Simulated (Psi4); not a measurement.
CF2 (charge +1): single-point calculation

System: CF2, charge +1, multiplicity 2.
Method: r2SCAN/def2-SVP, UKS, dispersion D4 (Psi4 1.11).

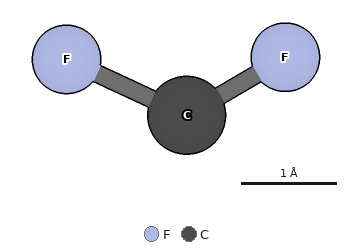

*The structure as given in the input (ball-and-stick view, seen on its broad side).*

Bond lengths as drawn: C–F 1.21 to 1.40 Å.

The input (run.py)
```python
import psi4

psi4.set_memory('1600 MB')
psi4.set_num_threads(1)
psi4.set_output_file('run.log', False)

molecule = psi4.geometry("""
1 2
F      0.98012535     1.98894053     0.75925794
C      0.78472767    -0.26803497     0.40225088
F     -1.23744936    -1.42035595    -0.83803684
units bohr
symmetry c1
""")

psi4.set_options({
    'basis': 'def2-SVP',
    'reference': 'uks',
})

psi4.set_options({'reference': 'uhf', 'stability_analysis': 'follow', 'max_attempts': 5})
psi4.energy("scf")
psi4.set_options({'reference': 'uks', 'stability_analysis': 'none', 'guess': 'read', 'guess_mix': False})

energy_value, wavefunction = psi4.energy("r2scan-d4", return_wfn=True)
print('E =', round(energy_value, 9))
```

Command:
```bash
python run.py
```

What the program printed
```
h
    h
    h

    -----------------------------------------------------------------------

    Memory:     1.5 GiB
    Threads:    1
                ecpint, einsums, f̶o̶r̶t̶e̶, gauxc, gcp, g̶d̶m̶a̶, geometric, g̶p̶u̶_̶d̶f̶c̶c̶,
                i̶n̶t̶e̶g̶r̶a̶t̶o̶r̶x̶x̶, i̶p̶i̶, libefp, m̶d̶i̶, m̶p̶2̶d̶, m̶r̶c̶c̶, ooo,
                o̶p̶e̶n̶f̶e̶r̶m̶i̶o̶n̶p̶s̶i̶4̶, pcmsolver, p̶s̶i̶4̶f̶o̶c̶k̶c̶i̶, p̶s̶i̶x̶a̶s̶,
                p̶y̶e̶i̶n̶s̶u̶m̶s̶, r̶e̶s̶p̶, s̶i̶m̶i̶n̶t̶, s̶n̶s̶m̶p̶2̶,
                v̶2̶r̶d̶m̶_̶c̶a̶s̶s̶c̶f̶

   => Loading Basis Set <=

    Name: DEF2-SVP
    Role: ORBITAL
    Keyword: BASIS

         ---------------------------------------------------------
                                   SCF
                              UHF Reference
                        1 Threads,   1525 MiB Core
         ---------------------------------------------------------

  ==> Geometry <==

    Molecular point group: c1
    Full point group: Cs

    Geometry (in Bohr), charge = 1, multiplicity = 2:

       Center              X                  Y                   Z               Mass
    ------------   -----------------  -----------------  -----------------  -----------------
         F            1.113294805450     1.845809043722     0.000000000000    18.998403162730
         C            0.769975963274    -0.421723728796     0.000000000000    12.000000000000
         F           -1.599636287950    -1.579434827836    -0.000000000000    18.998403162730

  Running in c1 symmetry.

  Rotational constants: A =      5.10076  B =      0.33126  C =      0.31106 [cm^-1]
  Rotational constants: A = 152916.92667  B =   9930.95716  C =   9325.33731 [MHz]
  Nuclear repulsion =   62.559259285803726

  Charge       = 1
  Multiplicity = 2
  Electrons    = 23
  Nalpha       = 12
  Nbeta        = 11

  ==> Algorithm <==

  SCF Algorithm Type is DF.
  DIIS enabled.
  MOM disabled.
  Fractional occupation disabled.
  Guess Type is SAD.
  Energy threshold   = 1.00e-06
  Density threshold  = 1.00e-06
  Integral threshold = 1.00e-12

  ==> Primary Basis <==

  Basis Set: DEF2-SVP
    Blend: DEF2-SVP
    Number of shells: 18
    Number of basis functions: 42
    Number of Cartesian functions: 45
    Spherical Harmonics?: true
    Max angular momentum: 2

   => Loading Basis Set <=

    Name: (DEF2-SVP AUX)
    Role: JKFIT
    Keyword: DF_BASIS_SCF

  ==> Integral Setup <==

  DFHelper Memory: AOs need 0.004 GiB; user supplied 1.118 GiB.
  SCF_SUBTYPE=INCORE selected. In-core MEM_DF algorithm will be used.
  Using in-core AOs.

  ==> MemDFJK: Density-Fitted J/K Matrices <==

    J tasked:                   Yes
    K tasked:                   Yes
    wK tasked:                   No
    Memory [MiB]:              1144
    Algorithm:                 Core
    Schwarz Cutoff:           1E-12
    Mask sparsity (%):       0.1134
    Fitting Condition:        1E-10

   => Auxiliary Basis Set <=

  Basis Set: (DEF2-SVP AUX)
    Blend: DEF2-UNIVERSAL-JKFIT
    Number of shells: 75
    Number of basis functions: 229
    Number of Cartesian functions: 275
    Spherical Harmonics?: true
    Max angular momentum: 4

  Minimum eigenvalue in the overlap matrix is 3.1269925286E-02.
  Reciprocal condition number of the overlap matrix is 9.5847926482E-03.
    Using symmetric orthogonalization.

  ==> Pre-Iterations <==

  SCF Guess: Superposition of Atomic Densities via on-the-fly atomic UHF (no occupation information).

   -------------------------
    Irrep   Nso     Nmo
   -------------------------
     A         42      42
   -------------------------
    Total      42      42
   -------------------------

  ==> Iterations <==

                           Total Energy        Delta E     RMS |[F,P]|

   @DF-UHF iter SAD:  -235.84127583858833   -2.35841e+02   0.00000e+00
   @DF-UHF iter   1:  -235.91744654964458   -7.61707e-02   1.20789e-02 ADIIS/DIIS
   @DF-UHF iter   2:  -236.01783332683596   -1.00387e-01   6.94515e-03 ADIIS/DIIS
   @DF-UHF iter   3:  -236.04820576710244   -3.03724e-02   2.01966e-03 ADIIS/DIIS
   @DF-UHF iter   4:  -236.05153018808358   -3.32442e-03   5.45071e-04 ADIIS/DIIS
   @DF-UHF iter   5:  -236.05230157151652   -7.71383e-04   1.86353e-04 ADIIS/DIIS
   @DF-UHF iter   6:  -236.05238585399485   -8.42825e-05   1.09779e-04 ADIIS/DIIS
   @DF-UHF iter   7:  -236.05241323260637   -2.73786e-05   4.76202e-05 DIIS
   @DF-UHF iter   8:  -236.05242169762917   -8.46502e-06   2.01741e-05 DIIS
   @DF-UHF iter   9:  -236.05242348695862   -1.78933e-06   1.01888e-05 DIIS
   @DF-UHF iter  10:  -236.05242400326588   -5.16307e-07   3.10328e-06 DIIS
   @DF-UHF iter  11:  -236.05242404042232   -3.71564e-08   1.22506e-06 DIIS
   @DF-UHF iter  12:  -236.05242404633611   -5.91379e-09   5.06514e-07 DIIS
  Energy and wave function converged.

    Wavefunction stable under totally symmetric rotations.
    Lowest totally symmetric eigenvalue: 0.138820
    Lowest UHF->UHF stability eigenvalues:
       A 0.138820

    Stability analysis over.

  ==> Post-Iterations <==

   @Spin Contamination Metric:   1.015992649E-02
   @S^2 Expected:                7.500000000E-01
   @S^2 Observed:                7.601599265E-01
   @S   Expected:                5.000000000E-01
   @S   Observed:                5.000000000E-01

    Orbital Energies [Eh]
    ---------------------

    Alpha Occupied:

       1A    -26.794254     2A    -26.722444     3A    -11.950401
       4A     -2.134003     5A     -1.980619     6A     -1.340084
       7A     -1.208783     8A     -1.190644     9A     -1.151498
      10A     -1.043556    11A     -1.031620    12A     -0.931192

    Alpha Virtual:

      13A     -0.303738    14A     -0.055788    15A      0.035200
      16A      0.175339    17A      0.275663    18A      0.293282
      19A      0.397098    20A      0.999891    21A      1.074664
      22A      1.075758    23A      1.129084    24A      1.183648
      25A      1.242153    26A      1.436481    27A      1.478972
      28A      1.498931    29A      1.599318    30A      1.676394
      31A      1.777960    32A      2.022835    33A      2.991557
      34A      3.003486    35A      3.069558    36A      3.079525
      37A      3.180135    38A      3.222930    39A      3.451094
      40A      3.452409    41A      3.809766    42A      3.975875

    Beta Occupied:

       1A    -26.789466     2A    -26.712644     3A    -11.915470
       4A     -2.117563     5A     -1.951124     6A     -1.302645
       7A     -1.165152     8A     -1.151762     9A     -1.099350
      10A     -1.030064    11A     -1.024600

    Beta Virtual:

      12A     -0.323899    13A     -0.246859    14A     -0.019722
      15A      0.084307    16A      0.221308    17A      0.311845
      18A      0.335205    19A      0.432076    20A      1.007997
      21A      1.076769    22A      1.093061    23A      1.162673
      24A      1.197593    25A      1.249072    26A      1.489576
      27A      1.512605    28A      1.546381    29A      1.619756
      30A      1.710807    31A      1.803428    32A      2.058983
      33A      2.997241    34A      3.007900    35A      3.076957
      36A      3.084811    37A      3.207974    38A      3.232247
      39A      3.463769    40A      3.467201    41A      3.830401
      42A      3.987961

    Final Occupation by Irrep:
              A
    DOCC [    11 ]
    SOCC [     1 ]
    NA   [    12 ]
    NB   [    11 ]

  @DF-UHF Final Energy:  -236.05242404633611

   => Energetics <=

    Nuclear Repulsion Energy =             62.5592592858037264
    One-Electron Energy =                -443.4844477184221887
    Two-Electron Energy =                 144.8727643862823697
    Total Energy =                       -236.0524240463361139

  UHF NO Occupations:
  HONO-2 :   10  A 1.9990830
  HONO-1 :   11  A 1.9965175
  HONO-0 :   12  A 1.0000000
  LUNO+0 :   13  A 0.0034825
  LUNO+1 :   14  A 0.0009170
  LUNO+2 :   15  A 0.0005862
  LUNO+3 :   16  A 0.0000392

Computation Completed

Properties will be evaluated at   0.000000,   0.000000,   0.000000 [a0]

Properties computed using the SCF density matrix

 Multipole Moments:

 ------------------------------------------------------------------------------------
     Multipole            Electronic (a.u.)      Nuclear  (a.u.)        Total (a.u.)
 ------------------------------------------------------------------------------------

 L = 1.  Multiply by 2.5417464519 to convert [e a0] to [Debye]
 Dipole X            :          0.5957703            0.2427824            0.8385528
 Dipole Y            :         -0.0161575           -0.1329744           -0.1491320
 Dipole Z            :          0.0000000            0.0000000            0.0000000
 Magnitude           :                                                    0.8517107

 ------------------------------------------------------------------------------------

	total time  =          1 seconds =       0.02 minutes

   => Loading Basis Set <=

    Name: DEF2-SVP
    Role: ORBITAL
    Keyword: BASIS

   => R2SCAN-D4(BJ,EEQ)ATM: Empirical Dispersion <=

        a1 =       0.515592
        a2 =       5.773429
       alp =      16.000000
        s6 =       1.000000
        s8 =       0.601875
        s9 =       1.000000
        ga =       3.000000
        gc =       2.000000
        wf =       6.000000

         ---------------------------------------------------------
                                   SCF
                              UKS Reference
                        1 Threads,   1525 MiB Core
         ---------------------------------------------------------

  ==> Geometry <==

    Molecular point group: c1
    Full point group: Cs

    Geometry (in Bohr), charge = 1, multiplicity = 2:

       Center              X                  Y                   Z               Mass
    ------------   -----------------  -----------------  -----------------  -----------------
         F            1.113294805450     1.845809043722     0.000000000000    18.998403162730
         C            0.769975963274    -0.421723728796     0.000000000000    12.000000000000
         F           -1.599636287950    -1.579434827836    -0.000000000000    18.998403162730

  Running in c1 symmetry.

  Rotational constants: A =      5.10076  B =      0.33126  C =      0.31106 [cm^-1]
  Rotational constants: A = 152916.92667  B =   9930.95716  C =   9325.33731 [MHz]
  Nuclear repulsion =   62.559259285803726

  Charge       = 1
  Multiplicity = 2
  Electrons    = 23
  Nalpha       = 12
  Nbeta        = 11

  ==> Algorithm <==

  SCF Algorithm Type is DF.
  DIIS enabled.
  MOM disabled.
  Fractional occupation disabled.
  Guess Type is READ.
  Energy threshold   = 1.00e-06
  Density threshold  = 1.00e-06
  Integral threshold = 1.00e-12

  ==> Primary Basis <==

  Basis Set: DEF2-SVP
    Blend: DEF2-SVP
    Number of shells: 18
    Number of basis functions: 42
    Number of Cartesian functions: 45
    Spherical Harmonics?: true
    Max angular momentum: 2

  ==> DFT Potential <==

   => LibXC <=

    Version 7.1.2

   => Composite Functional: R2SCAN-D4BJEEQATM <=

    r2SCAN Meta-GGA XC Functional  (0.1021/acs.jpclett.0c02405)

    Deriv               =              1
    GGA                 =           TRUE
    Meta                =           TRUE

    Exchange Hybrid     =          FALSE
    MP2 Hybrid          =          FALSE

   => Exchange Functionals <=

    1.0000   XC_MGGA_X_R2SCAN

   => Correlation Functionals <=

    1.0000   XC_MGGA_C_R2SCAN

   => LibXC Density Thresholds  <==

    XC_MGGA_C_R2SCAN:  1.00E-15
    XC_MGGA_X_R2SCAN:  1.00E-11

   => Molecular Quadrature <=

    Radial Scheme          =       TREUTLER
    Pruning Scheme         =           NONE
    Nuclear Scheme         =       TREUTLER

    Blocking Scheme        =         OCTREE
    BS radius alpha        =              1
    Pruning alpha          =              1
    Radial Points          =             75
    Spherical Points       =            302
    Total Points           =          65309
    Total Blocks           =            549
    Max Points             =            255
    Max Functions          =             41
    Weights Tolerance      =       1.00E-15

   => Loading Basis Set <=

    Name: (DEF2-SVP AUX)
    Role: JKFIT
    Keyword: DF_BASIS_SCF

   => Loading Basis Set <=

    Name: DEF2-SVP
    Role: ORBITAL
    Keyword: BASIS

  Reading orbitals from file scr/run.default.2141266.180.npy, no projection.

  ==> Integral Setup <==

  DFHelper Memory: AOs need 0.004 GiB; user supplied 0.938 GiB.
  SCF_SUBTYPE=INCORE selected. In-core MEM_DF algorithm will be used.
  Using in-core AOs.

  ==> MemDFJK: Density-Fitted J/K Matrices <==

    J tasked:                   Yes
    K tasked:                    No
    wK tasked:                   No
    Memory [MiB]:               960
    Algorithm:                 Core
    Schwarz Cutoff:           1E-12
    Mask sparsity (%):       0.1134
    Fitting Condition:        1E-10

   => Auxiliary Basis Set <=

  Basis Set: (DEF2-SVP AUX)
    Blend: DEF2-UNIVERSAL-JKFIT
    Number of shells: 75
    Number of basis functions: 229
    Number of Cartesian functions: 275
    Spherical Harmonics?: true
    Max angular momentum: 4

  Cached 100.0% of DFT collocation blocks in 0.179 [GiB].

  Minimum eigenvalue in the overlap matrix is 3.1269925286E-02.
  Reciprocal condition number of the overlap matrix is 9.5847926482E-03.
    Using symmetric orthogonalization.

  ==> Pre-Iterations <==

  SCF Guess: Orbitals guess was supplied from a previous computation.

   -------------------------------------------------------
    Irrep   Nso     Nmo     Nalpha   Nbeta   Ndocc  Nsocc
   -------------------------------------------------------
     A         42      42      12      11      11       1
   -------------------------------------------------------
    Total      42      42      12      11      11       1
   -------------------------------------------------------

  ==> Iterations <==

                           Total Energy        Delta E     RMS |[F,P]|

   @DF-UKS iter   0:  -236.95281841768909   -2.36953e+02   5.08970e-03
   @DF-UKS iter   1:  -236.95657442530654   -3.75601e-03   5.72969e-03 ADIIS/DIIS
   @DF-UKS iter   2:  -236.87761746309647    7.89570e-02   1.22570e-02 ADIIS/DIIS
   @DF-UKS iter   3:  -236.97884935486084   -1.01232e-01   8.79008e-04 ADIIS/DIIS
   @DF-UKS iter   4:  -236.97918888330781   -3.39528e-04   6.25096e-04 ADIIS/DIIS
   @DF-UKS iter   5:  -236.97943250036150   -2.43617e-04   9.91492e-05 DIIS
   @DF-UKS iter   6:  -236.97943935039865   -6.85004e-06   1.58737e-05 DIIS
   @DF-UKS iter   7:  -236.97943955223363   -2.01835e-07   2.47256e-06 DIIS
   @DF-UKS iter   8:  -236.97943956132224   -9.08861e-09   5.77198e-07 DIIS
  Energy and wave function converged.

  ==> Post-Iterations <==

   Electrons on quadrature grid:
      Nalpha   =   11.9999954778 ; deviation = -4.522e-06
      Nbeta    =   10.9999958869 ; deviation = -4.113e-06
      Ntotal   =   22.9999913647 ; deviation = -8.635e-06

   @Spin Contamination Metric:   6.543207208E-03
   @S^2 Expected:                7.500000000E-01
   @S^2 Observed:                7.565432072E-01
   @S   Expected:                5.000000000E-01
   @S   Observed:                5.000000000E-01

    Orbital Energies [Eh]
    ---------------------

    Alpha Occupied:

       1A    -24.995221     2A    -24.926892     3A    -10.704505
       4A     -1.686403     5A     -1.544030     6A     -1.032682
       7A     -0.931379     8A     -0.896494     9A     -0.895773
      10A     -0.772489    11A     -0.766510    12A     -0.676771

    Alpha Virtual:

      13A     -0.510598    14A     -0.293902    15A     -0.141582
      16A      0.036969    17A      0.124784    18A      0.144784
      19A      0.169842    20A      0.730732    21A      0.761408
      22A      0.780867    23A      0.840563    24A      0.882369
      25A      0.943312    26A      1.166322    27A      1.217089
      28A      1.228757    29A      1.316897    30A      1.355825
      31A      1.504603    32A      1.679750    33A      2.595366
      34A      2.607691    35A      2.668433    36A      2.678500
      37A      2.775768    38A      2.822009    39A      3.048025
      40A      3.057767    41A      3.411788    42A      3.575198

    Beta Occupied:

       1A    -24.991122     2A    -24.920023     3A    -10.684846
       4A     -1.678326     5A     -1.530459     6A     -1.015728
       7A     -0.913595     8A     -0.889245     9A     -0.856555
      10A     -0.769452    11A     -0.753369

    Beta Virtual:

      12A     -0.528459    13A     -0.455779    14A     -0.262186
      15A     -0.102353    16A      0.065754    17A      0.166846
      18A      0.171281    19A      0.203964    20A      0.737975
      21A      0.762067    22A      0.795266    23A      0.870592
      24A      0.901253    25A      0.949719    26A      1.230817
      27A      1.251767    28A      1.311223    29A      1.336758
      30A      1.400537    31A      1.539362    32A      1.738292
      33A      2.603739    34A      2.614994    35A      2.677750
      36A      2.686123    37A      2.810356    38A      2.832527
      39A      3.069321    40A      3.077735    41A      3.438593
      42A      3.596663

    Final Occupation by Irrep:
              A
    DOCC [    11 ]
    SOCC [     1 ]
    NA   [    12 ]
    NB   [    11 ]

  @DF-UKS Final Energy:  -236.97943956132224

   => Energetics <=

    Nuclear Repulsion Energy =             62.5592592858037264
    One-Electron Energy =                -443.6467574044709750
    Two-Electron Energy =                 169.7926823127727971
    DFT Exchange-Correlation Energy =     -25.6844919323021941
    Empirical Dispersion Energy =          -0.0001318231255740
    VV10 Nonlocal Energy =                  0.0000000000000000
    Total Energy =                       -236.9794395613222378

  UHF NO Occupations:
  HONO-2 :   10  A 1.9986622
  HONO-1 :   11  A 1.9982313
  HONO-0 :   12  A 1.0000000
  LUNO+0 :   13  A 0.0017687
  LUNO+1 :   14  A 0.0013378
  LUNO+2 :   15  A 0.0001007
  LUNO+3 :   16  A 0.0000334

Computation Completed

Properties will be evaluated at   0.000000,   0.000000,   0.000000 [a0]

Properties computed using the SCF density matrix

 Multipole Moments:

 ------------------------------------------------------------------------------------
     Multipole            Electronic (a.u.)      Nuclear  (a.u.)        Total (a.u.)
 ------------------------------------------------------------------------------------

 L = 1.  Multiply by 2.5417464519 to convert [e a0] to [Debye]
 Dipole X            :          0.3722101            0.2427824            0.6149926
 Dipole Y            :          0.1038322           -0.1329744           -0.0291423
 Dipole Z            :         -0.0000000            0.0000000           -0.0000000
 Magnitude           :                                                    0.6156827

 ------------------------------------------------------------------------------------

	total time  =          6 seconds =       0.10 minutes
```

Standard output
```
E = -236.979439561
```

Key numbers

| quantity | value |
| --- | --- |
| outcome | converged |
| total energy | −236.979440 hartree |
| dispersion energy | −0.000132 hartree |
| basis functions | 42 |
| ⟨S²⟩ | 0.757 |
| hardware | 1 thread of Intel Xeon @ 2.50GHz (Skylake/Cascade Lake), 160 GiB of memory available, shared host |
| wall time | 8.4 s |
| peak memory | 0.39 GiB |
